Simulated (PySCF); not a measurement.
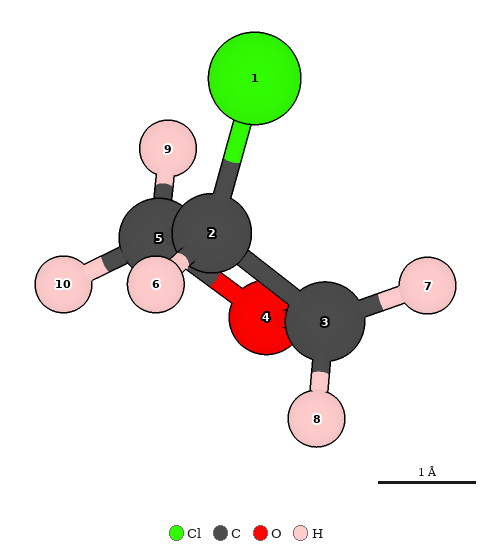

Figure 1. The input geometry (ball-and-stick view, seen at a tilt; atoms are numbered from 1 in the order of the input). Bond lengths as drawn: C–C 1.51 to 1.59 Å, C–Cl 1.77 Å, C–H 1.07 to 1.13 Å and C–O 1.42 to 1.45 Å.

Run report: C3H5ClO, excited-state calculation

- system: C3H5ClO
- method: TDDFT PBE0/def2-SVPD, vertical, gas phase, core orbitals frozen in the response (PySCF 2.14.0)

The geometry comes from this level: GFN2-xTB, MD frame at 250 fs, 400 K. It belongs to a series of runs on one base structure; here: MD frame at 250 fs, 400 K.

**Input**
```
{"job": {"kind": "uv", "xc": "PBE0", "basis": "def2-SVPD", "nstates": 5, "ntriplets": 0}, "charge": 0, "multiplicity": 1}
Cl    -1.216900     1.557100    -1.111200
C     -0.441400     0.592000     0.157700
C      1.051900     0.098000    -0.100000
O      0.612900    -1.248200    -0.067600
C     -0.771100    -0.878200     0.186600
H     -0.528900     1.099900     1.099800
H      1.572300     0.530100    -1.010400
H      1.654700     0.300700     0.777000
H     -1.311700    -1.246100    -0.680800
H     -1.161000    -1.438000     1.092200
```

The first line tells a small driver script what to run in PySCF; the rest is the geometry in Å.

Run as:
```bash
OMP_NUM_THREADS=1 python <driver script> task.json out
```

**Log**
```
coarse grid: 9072 points
cycle   1  E = -651.9204444518  dE =  5.771e-01  |g| = 5.379e-01  |ddm| = 4.239e+00
cycle   2  E = -651.8235020633  dE =  9.694e-02  |g| = 8.955e-01  |ddm| = 1.644e+00
cycle   3  E = -651.9786348786  dE = -1.551e-01  |g| = 5.063e-02  |ddm| = 1.036e+00
cycle   4  E = -651.9790947018  dE = -4.598e-04  |g| = 2.036e-02  |ddm| = 1.016e-01
cycle   5  E = -651.9791902225  dE = -9.552e-05  |g| = 7.186e-03  |ddm| = 4.107e-02
cycle   6  E = -651.9792026357  dE = -1.241e-05  |g| = 1.823e-03  |ddm| = 1.296e-02
cycle   7  E = -651.9792034512  dE = -8.155e-07  |g| = 2.592e-04  |ddm| = 3.821e-03
final grid: 83440 points
cycle   8  E = -652.0593407625  dE = -1.324e-05  |g| = 1.025e-02  |ddm| = 7.113e-02
cycle   9  E = -652.0593112812  dE =  2.948e-05  |g| = 1.616e-02  |ddm| = 2.745e-02
cycle  10  E = -652.0593615164  dE = -5.024e-05  |g| = 1.081e-03  |ddm| = 1.657e-02
cycle  11  E = -652.0593617895  dE = -2.731e-07  |g| = 1.791e-04  |ddm| = 1.502e-03
cycle  12  E = -652.0593617964  dE = -6.960e-09  |g| = 5.103e-05  |ddm| = 4.258e-04
cycle  13  E = -652.0593617971  dE = -6.464e-10  |g| = 1.866e-05  |ddm| = 1.126e-04
```

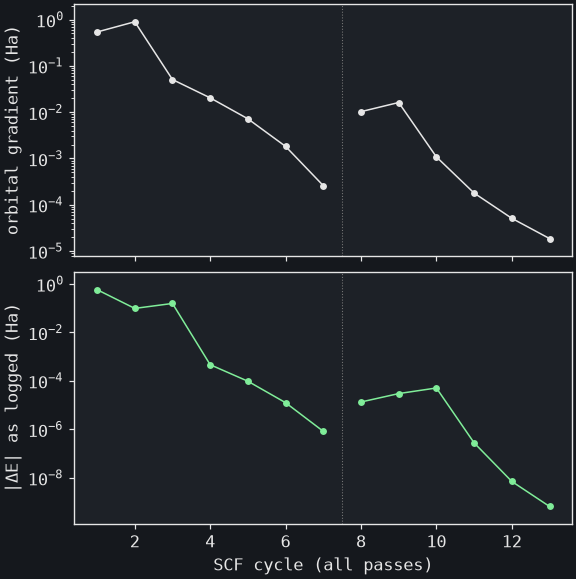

Figure 2. Convergence of the self-consistent field: orbital gradient and size of the energy change against the SCF cycle. The dotted line marks the change from a coarse to the final integration grid. The first 7 cycles use a coarse grid, the final grid takes over at cycle 8, and the field converges after 13 cycles in all.

```
converged SCF energy = -652.0593617971

Static polarisability (au): isotropic 53.084, principal 45.131 53.652 60.470

Singlet excitations
state   eV       nm        f      main configurations
  1   6.6799    185.6   0.00218   H->L 0.74, H->L+2 0.23
  2   6.8913    179.9   0.00187   H->L+2 0.69, H->L 0.23
  3   7.1502    173.4   0.02086   H->L+1 0.71, H-1->L 0.22
  4   7.1912    172.4   0.00495   H-1->L 0.70, H->L+1 0.24
  5   7.4526    166.4   0.00130   H-2->L 0.95
```

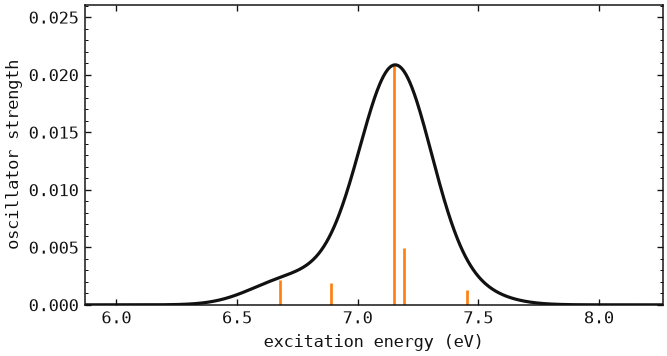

Figure 3. Computed excitations as sticks (degenerate states added up, dark ones marked on the axis), with a Gaussian envelope of 0.35 eV full width at half maximum, scaled to the tallest. Of the 5 states the lowest lies at 6.68 eV (f = 0.002); the strongest line is at 7.15 eV, or 173 nm (f = 0.021).

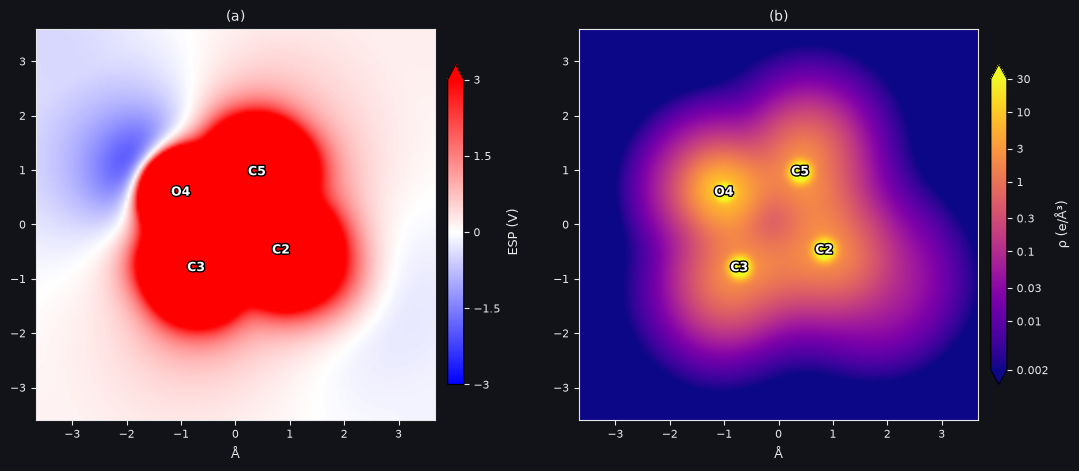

Figure 4. (a) electrostatic potential; (b) electron density on the plane of atoms C3, O4 and C5. The section cuts through C and O sites. C–O (1.42 Å): ρ is about 2.1 e/Å³ halfway, with its minimum of 1.8 e/Å³ about 0.5 Å from C. C–C (1.59 Å): ρ is about 1.5 e/Å³ halfway.

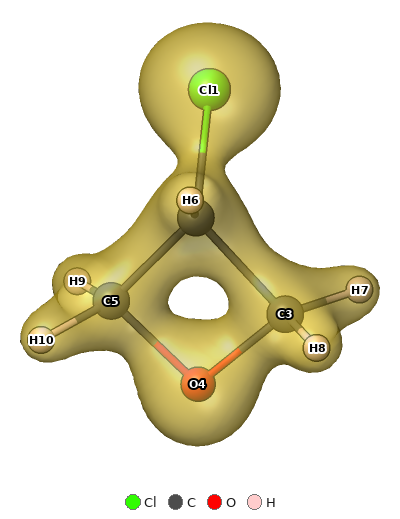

Figure 5. Isosurface of the total electron density at 1 e/Å³ (yellow), seen face on. At this value the surface is in one piece. On the grid the lowest density along these lines, outside the cores, is 1.8 e/Å³ (C–O, 1.42 Å), 1.7 e/Å³ (C–C, 1.51 Å), 1.2 e/Å³ (C–Cl, 1.77 Å) and 2 e/Å³ (C–H, 1.07 Å).

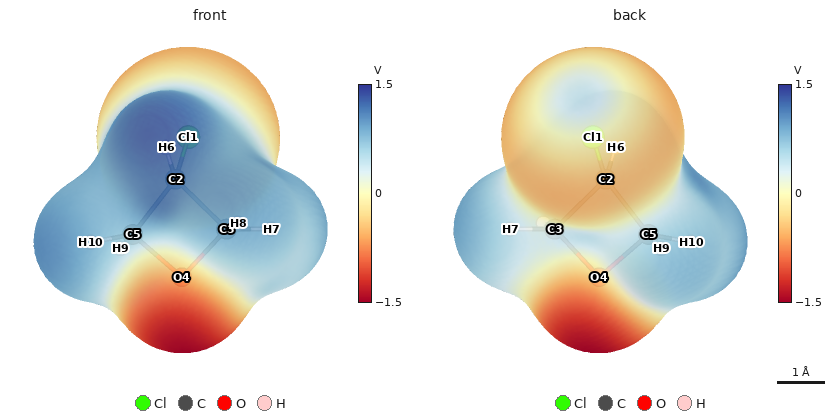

Figure 6. The molecular electrostatic potential painted on the density surface at 0.002 e/bohr³, seen at a tilt and from behind; red is negative and blue positive.

**Results in brief**

```tsv
quantity	value
outcome	converged
total energy	−652.059362 hartree
HOMO	−7.63 eV
LUMO	0.36 eV
dipole moment	1.51 D
mean polarisability	53.08 a.u.
lowest excitation	6.68 eV
hardware	1 CPU thread, shared host
wall time	36 s
peak memory	0.63 GiB
```

Hardware: one thread of Intel Xeon at 2.5 GHz. The machine was shared with other jobs.
